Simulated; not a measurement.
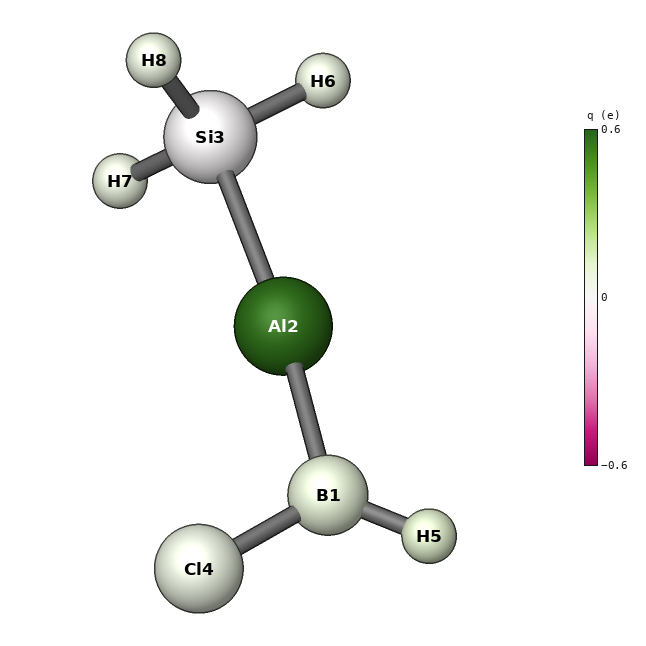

Atoms are coloured by their Mulliken charges. State: charge +1, singlet. The computed structure is the end point of a PBE0-D4/def2-TZVP optimisation. No frequency run is at hand to confirm it as a minimum. Method: RKS PBE0-D4/def2-TZVP.

List the Mulliken charges.

```csv
atom,value (e)
B1,0.08
Al2,0.57
Si3,−0.01
Cl4,0.06
H5,0.11
H6,0.07
H7,0.07
H8,0.06
```

Mulliken values depend strongly on the basis set and can even reverse the polarity of a bond.

Run time: the PBE0-D4/def2-TZVP run behind this (8 atoms in its input) took 25 s of wall time on 2 threads of Arm Neoverse V2. The host was shared, so the time is rough. The program was a development build.
